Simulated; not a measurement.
# WS₂: zone-centre modes as displacements

A single layer of WS₂ with a hexagonal cell, 3.1 Å from its lowest to its highest nuclei; a = 3.124 Å in the plane. Drawn are three of the zone-centre modes. The arrows give direction and relative size of each atom's displacement. Modes computed with LDA by linear response.

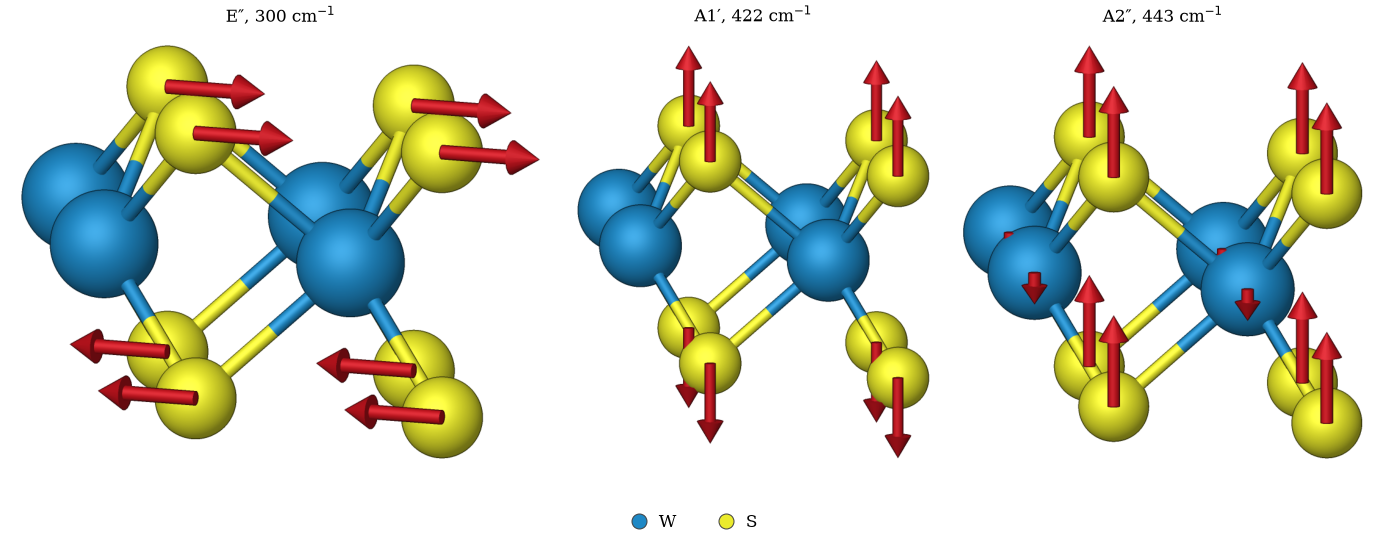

The E″ mode at 300 cm⁻¹ is twofold, so the motion can also point elsewhere; in it only S atoms move. It absorbs no infrared light. The A1′ mode at 422 cm⁻¹: the W atom stays at rest and the S atoms move. It absorbs no infrared light. The A2″ mode at 443 cm⁻¹: S has 74 % of the kinetic energy.

Run time: 24 s on 8 threads of AMD EPYC 9R45 (Zen 5), shared host (DFPT phonons, LDA, WS2, 3 atoms, k-mesh 9×9×1, cutoff 789.1 eV).
